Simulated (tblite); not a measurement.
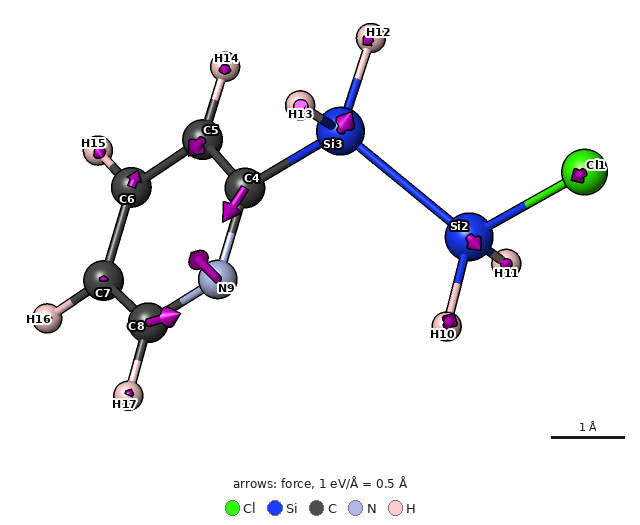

Starting geometry of C₅H₈ClNSi₂ with the computed forces as purple arrows. The picture is a ball-and-stick view, seen at a tilt.

Level of theory: GFN2-xTB geometry optimisation, gas phase in tblite. 

Is this structure relaxed? If not, where do the atoms go?

Answer. It isn't relaxed: the largest force vector, on N9, is 1.84 eV/Å. The final displacements have little in common with the starting forces (cosine between the two patterns 0.08). H17 moves most after the best rigid fit: 1.19 Å. Largest moves by element: H 1.19 Å, N 0.79 Å, C 0.71 Å, Cl 0.54 Å, Si 0.46 Å. Some distances before and after: C4–N9 1.365 → 1.333 Å, C8–N9 1.349 → 1.320 Å, Si2–H10 1.493 → 1.464 Å, Cl1–Si2 2.069 → 2.041 Å. Bond angles that change, for instance: Si2–Si3–H12 110.5° → 117.1°, Si2–Si3–C4 107.9° → 102.4°, Si2–Si3–H13 113.0° → 117.0°. Among other motions, torsion angles change about Si3–C4 by about 50°. Over 145 geometry steps the energy falls by 15.1 kJ/mol. Cost: 2.5 s on 1 thread of Arm Neoverse N1, with other jobs on the host.
